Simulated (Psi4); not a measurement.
# CHAlFO+ (SMILES [O+]#[C][AlH][F]): M06-L/aug-pcseg-0

What is the energy change on altering one bond length of CHAlFO+ at M06-L/aug-pcseg-0? 

The results are computed with Psi4 1.11.

4 further runs of the same task are left out: 4 set aside as unsound or not needed.

## Step 1: Starting point

CHAlFO+ has 5 atoms, charge +1, and is taken as a singlet. SMILES: `[O+]#[C][AlH][F]`. The shape comes from GFN2-xTB, which is rough for such elements, and wasn't checked as a minimum.

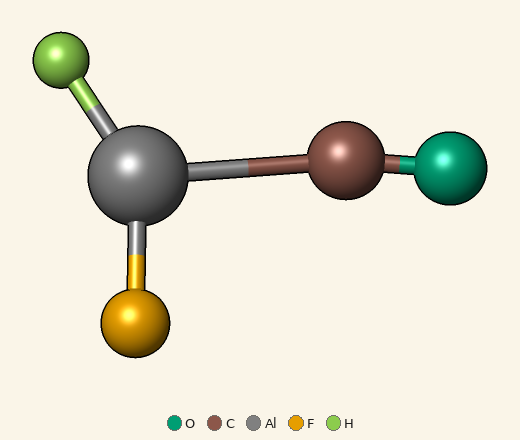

The structure, seen from a chosen angle (oxygen teal, carbon brown, aluminium grey, fluorine amber, hydrogen green).

## Step 2: The charge distribution at M06-L/aug-pcseg-0

input.inp reads:

```
memory 1.6 GB

molecule molecule1 {
  1 1
  O      0.875470    -1.765280     1.316800
  C      0.590070    -0.886690     0.714870
  Al    -0.292060     0.719910    -0.510680
  F     -1.742320     0.033220    -0.702740
  H      0.568840     1.898850    -0.818240
}

set globals {
  basis    aug-pcseg-0
  scf_type pk
}

e_tot, wfn = energy('m06-l', return_wfn=True)
oeprop(wfn, 'LOWDIN_CHARGES', 'MULLIKEN_CHARGES', 'ESP_AT_NUCLEI')
```

Run with:

```console
$ psi4 -i input.inp -o input.out -n 1
```

input.out:

```text
Psi4 1.11 release

   => Loading Basis Set <=

    Name: AUG-PCSEG-0
    Role: ORBITAL
    Keyword: BASIS

         ---------------------------------------------------------
                                   SCF
                              RKS Reference
                        1 Threads,   1525 MiB Core
         ---------------------------------------------------------

  ==> Geometry <==

    Molecular point group: c1
    Full point group: C1

    Geometry (in Angstrom), charge = 1, multiplicity = 1:

       Center              X                  Y                   Z               Mass
    ------------   -----------------  -----------------  -----------------  -----------------
         O            1.133187202182    -1.539805695029     1.294314395973    15.994914619570
         C            0.847787202182    -0.661215695029     0.692384395973    12.000000000000
         AL          -0.034342797818     0.945384304971    -0.533165604027    26.981538530000
         F           -1.484602797818     0.258694304971    -0.725225604027    18.998403162730
         H            0.826557202182     2.124324304971    -0.840725604027     1.007825032230

  Running in c1 symmetry.

  Rotational constants: A =      0.53339  B =      0.10268  C =      0.08610 [cm^-1]
  Rotational constants: A =  15990.52638  B =   3078.18763  C =   2581.29360 [MHz]
  Nuclear repulsion =  125.006586218126358

  Charge       = 1
  Multiplicity = 1
  Electrons    = 36
  Nalpha       = 18
  Nbeta        = 18

  ==> Algorithm <==

  SCF Algorithm Type is PK.
  DIIS enabled.
  MOM disabled.
  Fractional occupation disabled.
  Guess Type is SAD.
  Energy threshold   = 1.00e-06
  Density threshold  = 1.00e-06
  Integral threshold = 1.00e-12

  ==> Primary Basis <==

  Basis Set: AUG-PCSEG-0
    Blend: AUG-PCSEG-0
    Number of shells: 33
    Number of basis functions: 59
    Number of Cartesian functions: 59
    Spherical Harmonics?: true
    Max angular momentum: 1

  ==> DFT Potential <==

   => LibXC <=

    Version 7.1.2

   => Composite Functional: M06-L <=

    M06-L Meta-GGA XC Functional

    Deriv               =              1
    GGA                 =           TRUE
    Meta                =           TRUE

    Exchange Hybrid     =          FALSE
    MP2 Hybrid          =          FALSE

   => Exchange Functionals <=

    1.0000   XC_MGGA_X_M06_L

   => Correlation Functionals <=

    1.0000   XC_MGGA_C_M06_L

   => LibXC Density Thresholds  <==

    XC_MGGA_C_M06_L:  1.00E-12
    XC_MGGA_X_M06_L:  1.00E-15

   => Molecular Quadrature <=

    Radial Scheme          =       TREUTLER
    Pruning Scheme         =           NONE
    Nuclear Scheme         =       TREUTLER

    Blocking Scheme        =         OCTREE
    BS radius alpha        =              1
    Pruning alpha          =              1
    Radial Points          =             75
    Spherical Points       =            302
    Total Points           =         110443
    Total Blocks           =            888
    Max Points             =            256
    Max Functions          =             57
    Weights Tolerance      =       1.00E-15

  ==> Integral Setup <==

  Using in-core PK algorithm.
   Calculation information:
      Number of atoms:                   5
      Number of AO shells:              33
      Number of primitives:             54
      Number of atomic orbitals:        59
      Number of basis functions:        59

      Integral cutoff                 1.00e-12
      Number of threads:                 1

  Performing in-core PK
  Using 3134670 doubles for integral storage.
  We computed 144425 shell quartets total.
  Whereas there are 157641 unique shell quartets.

  ==> DiskJK: Disk-Based J/K Matrices <==

    J tasked:                  Yes
    K tasked:                   No
    wK tasked:                  No
    Memory [MiB]:              750
    Schwarz Cutoff:          1E-12

  Cached 100.0% of DFT collocation blocks in 0.385 [GiB].

  Minimum eigenvalue in the overlap matrix is 2.6372630601E-03.
  Reciprocal condition number of the overlap matrix is 4.2285695075E-04.
    Using symmetric orthogonalization.

  ==> Pre-Iterations <==

  SCF Guess: Superposition of Atomic Densities via on-the-fly atomic UHF (no occupation information).

   -------------------------
    Irrep   Nso     Nmo
   -------------------------
     A         59      59
   -------------------------
    Total      59      59
   -------------------------

  ==> Iterations <==

                        Total Energy        Delta E     RMS |[F,P]|

   @RKS iter SAD:  -454.62684911542470   -4.54627e+02   0.00000e+00
   @RKS iter   1:  -454.86811700177736   -2.41268e-01   1.10533e-02 ADIIS/DIIS
   @RKS iter   2:  -454.09191688507366    7.76200e-01   2.69860e-02 ADIIS/DIIS
   @RKS iter   3:  -455.00009891116531   -9.08182e-01   1.86683e-03 ADIIS/DIIS
   @RKS iter   4:  -455.00670076300082   -6.60185e-03   6.31573e-04 ADIIS/DIIS
   @RKS iter   5:  -455.00729833764996   -5.97575e-04   1.85552e-04 ADIIS/DIIS
   @RKS iter   6:  -455.00731030684540   -1.19692e-05   1.65301e-04 ADIIS/DIIS
   @RKS iter   7:  -455.00734578082927   -3.54740e-05   1.70728e-05 DIIS
   @RKS iter   8:  -455.00734626256030   -4.81731e-07   2.71392e-06 DIIS
   @RKS iter   9:  -455.00734628226894   -1.97086e-08   7.31729e-07 DIIS
  Energy and wave function converged.

  ==> Post-Iterations <==

   Electrons on quadrature grid:
      Ntotal   =   35.9999842933 ; deviation = -1.571e-05

    Orbital Energies [Eh]
    ---------------------

    Doubly Occupied:

       1A    -56.046705     2A    -24.703755     3A    -19.384830
       4A    -10.478294     5A     -4.364043     6A     -2.941197
       7A     -2.938694     8A     -2.934296     9A     -1.461428
      10A     -1.351446    11A     -0.801141    12A     -0.735129
      13A     -0.734637    14A     -0.711210    15A     -0.629446
      16A     -0.592629    17A     -0.582406    18A     -0.566968

    Virtual:

      19A     -0.361788    20A     -0.346146    21A     -0.251406
      22A     -0.250638    23A     -0.198803    24A     -0.155679
      25A     -0.113677    26A     -0.108526    27A     -0.098566
      28A     -0.068895    29A     -0.063567    30A     -0.055690
      31A     -0.035347    32A     -0.022588    33A      0.006780
      34A      0.041268    35A      0.084265    36A      0.093217
      37A      0.111767    38A      0.115011    39A      0.127668
      40A      0.164147    41A      0.193638    42A      0.214518
      43A      0.245482    44A      0.396575    45A      0.457531
      46A      0.465804    47A      0.571180    48A      0.583419
      49A      0.637479    50A      0.730255    51A      0.812731
      52A      1.277900    53A      1.399710    54A      1.406256
      55A      1.614643    56A      1.632691    57A      1.877087
      58A      1.928699    59A      2.028435

    Final Occupation by Irrep:
              A
    DOCC [    18 ]
    NA   [    18 ]
    NB   [    18 ]

  @RKS Final Energy:  -455.00734628226894

   => Energetics <=

    Nuclear Repulsion Energy =            125.0065862181263583
    One-Electron Energy =                -868.5283759111628115
    Two-Electron Energy =                 331.4996544981860325
    DFT Exchange-Correlation Energy =     -42.9852110874185485
    Empirical Dispersion Energy =           0.0000000000000000
    VV10 Nonlocal Energy =                  0.0000000000000000
    Total Energy =                       -455.0073462822689407

Computation Completed

Properties will be evaluated at   0.000000,   0.000000,   0.000000 [a0]

Properties computed using the SCF density matrix

 Multipole Moments:

 ------------------------------------------------------------------------------------
     Multipole            Electronic (a.u.)      Nuclear  (a.u.)        Total (a.u.)
 ------------------------------------------------------------------------------------

 L = 1.  Multiply by 2.5417464519 to convert [e a0] to [Debye]
 Dipole X            :         -0.8403478            2.2126737            1.3723259
 Dipole Y            :          0.0240177            0.8632822            0.8873000
 Dipole Z            :         -0.3484156            0.3966774            0.0482618
 Magnitude           :                                                    1.6349033

 ------------------------------------------------------------------------------------

	total time  =          3 seconds =       0.05 minutes

Properties will be evaluated at   0.000000,   0.000000,   0.000000 [a0]
OEProp: No title given, name of density matrix used for the following properties is 'SCF density'

 Electrostatic potentials at the nuclear coordinates:
 ---------------------------------------------
   Center     Electrostatic Potential (a.u.)
 ---------------------------------------------
    1  O           -21.874286157586
    2  C           -14.314671672282
    3 AL           -44.164723878653
    4  F           -26.283408193138
    5  H            -0.830483116517
 ---------------------------------------------
  Mulliken Charges: (a.u.)
   Center  Symbol    Alpha    Beta     Spin     Total
       1     O     4.10617  4.10617  0.00000 -0.21235
       2     C     2.83957  2.83957  0.00000  0.32086
       3    AL     5.89090  5.89090  0.00000  1.21819
       4     F     4.72423  4.72423  0.00000 -0.44845
       5     H     0.43913  0.43913  0.00000  0.12174

   Total alpha = 18.00000, Total beta = 18.00000, Total charge =  1.00000

  Lowdin Charges: (a.u.)
   Center  Symbol    Alpha    Beta     Spin     Total
       1     O     4.01411  4.01411  0.00000 -0.02821
       2     C     2.87585  2.87585  0.00000  0.24830
       3    AL     5.77798  5.77798  0.00000  1.44403
       4     F     4.79567  4.79567  0.00000 -0.59134
       5     H     0.53639  0.53639  0.00000 -0.07279

  Total alpha = 18.00000, Total beta = 18.00000, Total charge =  1.00000

    Psi4 run time: 0:00:02.77
```

Wall time 3.6 s (1 thread of Intel Xeon 6975P-C (Granite Rapids), shared host); peak memory 0.62 GiB.

Atomic charges (e):

```csv
atom,Löwdin,Mulliken
O1,-0.028,-0.212
C2,+0.248,+0.321
Al3,+1.444,+1.218
F4,-0.591,-0.448
H5,-0.073,+0.122
```

(Continued in part 2 of 2.)
